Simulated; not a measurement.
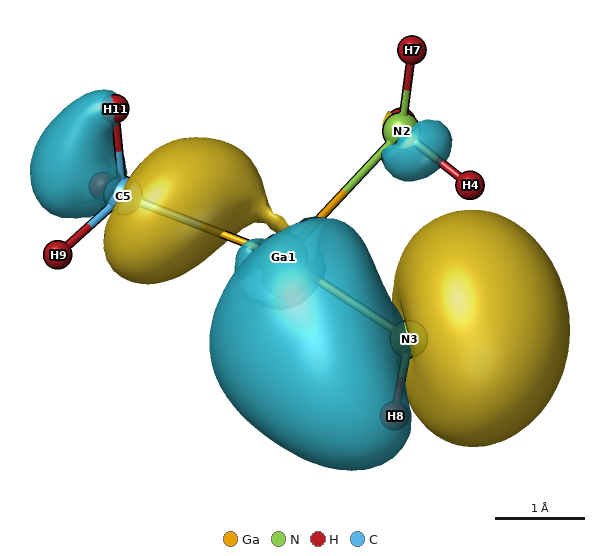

*CH7GaN2. The HOMO−1 at ±0.08 Å⁻³ᐟ² (yellow and cyan are the two phases), seen at a tilt.*

The product side of a reaction path; geometry: PBE0-D4/def2-TZVP.

Method: RKS PBE0-D4/def2-TZVPP.

Input

```
crystal:
  periodic: [false, false, false]
  atoms:
    - {symbol: Ga, position_ang: [-0.584297, 0.102326, -0.365217]}
    - {symbol: N, position_ang: [1.480470, -0.541032, -0.410450]}
    - {symbol: N, position_ang: [-0.631116, -0.243487, -2.072074]}
    - {symbol: H, position_ang: [1.355501, -0.714340, -1.414096]}
    - {symbol: C, position_ang: [-0.963076, 0.608258, 1.481652]}
    - {symbol: H, position_ang: [2.217374, 0.139147, -0.270303]}
    - {symbol: H, position_ang: [1.744484, -1.400950, 0.054472]}
    - {symbol: H, position_ang: [-1.518247, -0.069358, -2.537343]}
    - {symbol: H, position_ang: [-1.993837, 0.947847, 1.588448]}
    - {symbol: H, position_ang: [-0.298497, 1.415162, 1.797708]}
    - {symbol: H, position_ang: [-0.808759, -0.243572, 2.147405]}
basis:
  gaussian: {orbitals: def2-TZVPP}
hamiltonian: {xc: pbe0, dispersion: d4}
output: {orbitals: {seedname: orbitals}}
```

Run with:

```sh
dft run in.yaml --threads 4 --pin off --events-out ev --progress --plain --max-ram 9574MiB
```

Question: Where does this orbital lie, and at what energy?

Answer: Its weight (Hirshfeld) is mainly on N3 (about 65 %), Ga1 (about 15 %) and C5 (about 5 %); largely a lone pair of N3. Its energy is −6.10 eV.

Cost: a run of the PBE0-D4/def2-TZVPP calculation behind this (11 atoms in its input) took 2.5 s of wall time on 4 threads of Arm Neoverse V2. The host was shared, and the program was a development build.
